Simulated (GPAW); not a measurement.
Run report: BCl₃, property calculation

System: BCl₃, SMILES ClB(Cl)Cl.
Method: PBE/real-space grid, RKS, scalar-relativistic datasets (GPAW 26.7.0).

The geometry comes from this level: GFN2-xTB.

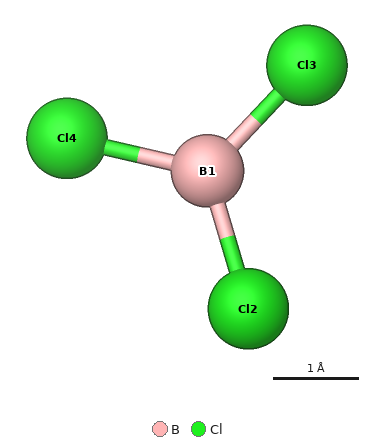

The input geometry (ball-and-stick view, seen on its broad side; atoms are numbered from 1 in the order of the input).

Summary:

| quantity | value |
| --- | --- |
| outcome | converged |
| energy relative to the program's reference atoms | −15.8714 eV |
| largest force | 0.733 eV/Å |
| HOMO | −7.65 eV |
| LUMO | −2.65 eV |
| dipole moment | 0.01 D |
| hardware | 1 thread of Intel Xeon @ 2.70GHz, 189 GiB of memory available, shared host |
| wall time | 34 s |
| peak memory | 0.6 GiB |

Input file (calc.py):
```python
import numpy as np
from ase import Atoms
from ase.units import Bohr, Debye
from gpaw import GPAW

# Geometry
positions_bohr = np.array(
              [[  0.001002,   0.000756,   0.007616],
               [  3.254411,  -0.051967,   0.022431],
               [ -1.582173,   2.845191,  -0.035036],
               [ -1.673239,  -2.793979,   0.004989]])
mol = Atoms('BClClCl', positions=positions_bohr * Bohr)
mol.center(vacuum=4.5)

# DFT calculator
calc = GPAW(mode='fd', maxiter=150, xc='PBE', h=0.18, txt='-')
mol.calc = calc

energy = mol.get_potential_energy()
print(f'Energy                  {energy:.5f} eV')
forces = mol.get_forces()
print('Forces (eV/Ang)')
for symbol, f in zip(mol.symbols, forces):
    print(f'{symbol:2} {f[0]:9.4f} {f[1]:9.4f} {f[2]:9.4f}')
dipole = mol.get_dipole_moment() / Debye
print(f'Dipole = {np.linalg.norm(dipole):.3f} D')
homo, lumo = calc.get_homo_lumo()
print(f'HOMO = {homo:.3f} eV')
print(f'LUMO                    {lumo:.3f} eV')
print(f'Gap                     {lumo - homo:.3f} eV')
```

Launched with:
```bash
OMP_NUM_THREADS=1 python calc.py
```

Log:
```
__  _  _
 | _ |_)|_||  |
 |__||  | ||/\| - 26.7.0

units:  Angstrom and eV
cores:  1
OpenMP: False

Versions:
  Python: 3.12.14
  ASE:    3.29.0
  Numpy:  2.5.5
  Scipy:  1.18.1
  Libxc:  7.0.0

Input parameters:
  mode=FD(),
  h=0.18,
  maxiter=150,
  xc=XC(name='PBE')

Diagonalizing LCAO Hamiltonian
Converting LCAO to fd mode
        .----------------------------.
       /|                            |
      / |                            |
     /  |                            |
    /   |                            |
   /    |                            |
  /     |                            |
 *      |                            |
 |      |        Cl                  |
 |      |         B   Cl             |
 |      |      Cl                    |
 |      .----------------------------.
 |     /                            /
 |    /                            /
 |   /                            /
 |  /                            /
 | /                            /
 |/                            /
 *----------------------------*

Atoms  # Å, Bohr magnetons
|   | symbol |        x |        y |        z |    initial magnetic moments |
|---|--------|----------|----------|----------|-----------------------------|
| 0 |      B | 5.385970 | 5.978910 | 4.522570 | ( 0.0000,  0.0000,  0.0000) |
| 1 |     Cl | 7.107600 | 5.951010 | 4.530410 | ( 0.0000,  0.0000,  0.0000) |
| 2 |     Cl | 4.548190 | 7.484120 | 4.500000 | ( 0.0000,  0.0000,  0.0000) |
| 3 |     Cl | 4.500000 | 4.500000 | 4.521180 | ( 0.0000,  0.0000,  0.0000) |

Unit cell  # Å
| periodic |         x |         y |        z |   lengths |    angles |
|----------|-----------|-----------|----------|-----------|-----------|
|       no | 11.607600 |  0.000000 | 0.000000 | 11.607600 | 90.000000 |
|       no |  0.000000 | 11.984120 | 0.000000 | 11.984120 | 90.000000 |
|       no |  0.000000 |  0.000000 | 9.030410 |  9.030410 | 90.000000 |

Number of symmetries: 1
Symmetry operations  # r_c * U_cc + t_c -> r_c
|   | kind |            matrix            |
|---|------|------------------------------|
| 0 |  E   |  1, 0, 0,  0, 1, 0,  0, 0, 1 |

BZ-sampling:
  Number of BZ points: 1
  Number of IBZ points: 1

  Monkhorst-Pack size: [1, 1, 1]
  Monkhorst-Pack shift: [0, 0, 0]

K-points  # in reciprocal-cell coordinates
|   |                                coordinates |     weight |
|---|--------------------------------------------|------------|
| 0 | (  0.00000000,   0.00000000,   0.00000000) | 1.00000000 |

Uniform wave function grid shape: (np.int64(63), np.int64(67), np.int64(51))
Spin-components: 1 (collinear spins)
Bands:           16
Projectors:      20
Spin-degeneracy: 2
Datatype:        float64

  Storage: CPU
  Wave functions: 27_554_688 bytes (27_554_688 per core)

Parallelization:
  kpt:    1
  domain: 1
  band:   1

Density:
  Valence electrons: 24.0
  Components: 1
  Grid points: [64 68 52]
  Charge: 0.0  # |e|

Potential:
  Grid points: [64 68 52]

species:
  B:
    name:    Boron
    Z:       5.0
    valence: 3
    core:    2
    charge:  0.0  # [|e|]
    file:    B.PBE.gz
    compensation charges:
      type: gauss
      rc: 0.20  # [Å]
      lmax: 2
    cutoffs:
      filter: 1.14  # [Å]
      core: 1.38  # [Å]
    projectors
    | kind |    occ | energy [eV] | rcut [Å] |
    |------|--------|-------------|----------|
    |   2s |  2.000 |      -9.443 |    0.635 |
    |   2p |  1.000 |      -3.606 |    0.635 |
    |    s |        |      17.768 |    0.635 |
    |    p |        |      23.605 |    0.635 |
    |    d |        |       0.000 |    0.635 |

    Using partial waves for B as LCAO basis

  Cl:
    name:    Chlorine
    Z:       17.0
    valence: 7
    core:    10
    charge:  0.0  # [|e|]
    file:    Cl.PBE.gz
    compensation charges:
      type: gauss
      rc: 0.25  # [Å]
      lmax: 2
    cutoffs:
      filter: 1.40  # [Å]
      core: 1.49  # [Å]
    projectors
    | kind |    occ | energy [eV] | rcut [Å] |
    |------|--------|-------------|----------|
    |   3s |  2.000 |     -20.689 |    0.794 |
    |   3p |  5.000 |      -8.594 |    0.794 |
    |    s |        |       6.523 |    0.794 |
    |    p |        |      18.617 |    0.794 |
    |    d |        |       0.000 |    0.794 |

    Using partial waves for Cl as LCAO basis

Reference energy: -38334.337754  # eV

eigensolver:
  PPCG
  Converge bands: occupied
  niter=2

density mixing:
  MSR1-Mixer
  Pratt-step length: 0.05
  Maximum mixing coefficient: 0.75
  Old densities: 10
  SVD Regularization: 0.005
  Good broyden scale: 1.0
  Trust region scale: 1.0
  Backstep threshold: 4.0
  History deletion threshold: 6.0
  Fourier metric: weight=20.0, sigma=0.015

occupation numbers:
  # Zero width

FastPoissonSolver using
    Stencil: 6*3+1=19 point O(h^6) finite-difference Laplacian
    FFT axes: []
    FST axes: [np.int64(2), np.int64(0), np.int64(1)]

xc functional:
  name: PBE with 2 nearest neighbor stencil
interpolation: tri-quintic # 5. degree polynomial

Initialization done in: 2.949 s

convergence criteria:
- Maximum [total energy] change in last 3 cyles: 0.0005 eV / valence electron
- Maximum integral of absolute [dens]ity change: 0.0001 electrons / valence electron
- Maximum integral of absolute [eigenst]ate change: 4e-08 eV^2 / valence electron
maximum number of iterations: 150

SCF iterations
|iter     |     time |      energy | eigst |  dens |
|---------|----------|-------------|-------|-------|
|iter:   1| 00:00:04 |  -16.072466 | +0.80 |       |
|iter:   2| 00:00:06 |  -16.142592 | -0.21 | -1.15 |
|iter:   3| 00:00:08 |  -16.218344 | +0.28 | -1.18 |
|iter:   4| 00:00:10 |  -15.863868 | +0.10 | -1.29 |
|iter:   5| 00:00:12 |  -15.867981 | -0.97 | -1.74 |
|iter:   6| 00:00:14 |  -15.871176c| -1.46 | -2.19 |
|iter:   7| 00:00:16 |  -15.871502c| -2.33 | -2.63 |
|iter:   8| 00:00:18 |  -15.871426c| -3.30 | -2.98 |
|iter:   9| 00:00:21 |  -15.871435c| -3.80 | -3.56 |
|iter:  10| 00:00:23 |  -15.871436c| -4.71 | -3.85 |
|iter:  11| 00:00:25 |  -15.871437c| -5.37 | -4.45c|
|iter:  12| 00:00:27 |  -15.871437c| -6.03 | -5.07c|
|iter:  13| 00:00:29 |  -15.871437c| -6.56 | -5.13c|
|iter:  14| 00:00:31 |  -15.871437c| -6.96 | -5.11c|
|iter:  15| 00:00:33 |  -15.871437c| -7.82c| -5.83c|

Converged in 15 steps
SCF loop duration: 30.372 s (2.025 s/step)
Energy contributions relative to reference atoms: (reference = -38334.337754)

Energy contributions:
  Kinetic:          21.038567
  Coulomb:         -21.763629
  Zero:              0.473435
  External:          0.000000
  Xc:              -15.619810
  Entropy:           0.000000
  Spinorbit:         0.000000
  ----------------------------
  Free energy:     -15.871437
  Extrapolated:    -15.871437

dipole moment: (0.002088, 0.001140, 0.000871)  # |e|*Ang

Fermi level: -5.149
Eigenvalues  # (at kpt = [0.000, 0.000, 0.000])
| band index |      eig [eV] | occ [0-2] |
|------------|---------------|-----------|
|          0 |       -22.581 |     2.000 |
|        ... |               |           |
|          4 |       -11.391 |     2.000 |
|          5 |       -11.388 |     2.000 |
|          6 |       -10.222 |     2.000 |
|          7 |        -8.577 |     2.000 |
|          8 |        -8.576 |     2.000 |
|          9 |        -8.490 |     2.000 |
|         10 |        -8.485 |     2.000 |
|         11 |        -7.651 |     2.000 |
|         12 |        -2.647 |     0.000 |
|         13 |        -0.465 |     0.000 |
|         14 |         0.718 |     0.000 |
|         15 |         0.731 |     0.000 |

Gap: 5.004 eV
Transition (v -> c):
  (s=0, k=0, n=11, [0.00, 0.00, 0.00]) -> (s=0, k=0, n=12, [0.00, 0.00, 0.00])
No difference between direct/indirect transitions
vacuum-level: 0.000  # V
Energy                  -15.87144 eV

Forces  # eV/Ang
|        x |        y |        z |
|----------|----------|----------|
| -0.02853 | -0.01873 | -0.03587 |  # B    0
|  0.72849 | -0.00111 |  0.01529 |  # Cl   1
| -0.35801 |  0.63992 |  0.01840 |  # Cl   2
| -0.38014 | -0.59311 |  0.03002 |  # Cl   3

Force computation time: 0.095  # s
Forces (eV/Ang)
B    -0.0285   -0.0187   -0.0359
Cl    0.7285   -0.0011    0.0153
Cl   -0.3580    0.6399    0.0184
Cl   -0.3801   -0.5931    0.0300
Dipole = 0.012 D
HOMO = -7.651 eV
LUMO                    -2.647 eV
Gap                     5.004 eV
```

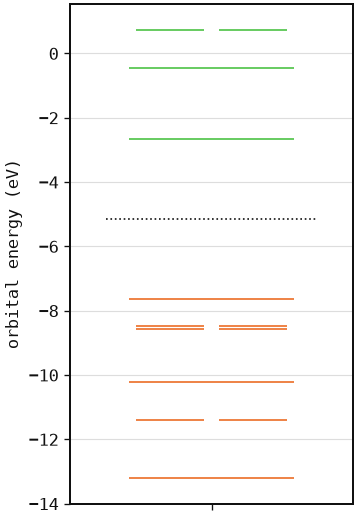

Orbital energies near the frontier; the dotted line parts filled from empty levels, and levels within 0.02 eV of each other stand side by side. Highest filled −7.65 eV, lowest empty −2.65 eV, 5.00 eV apart.
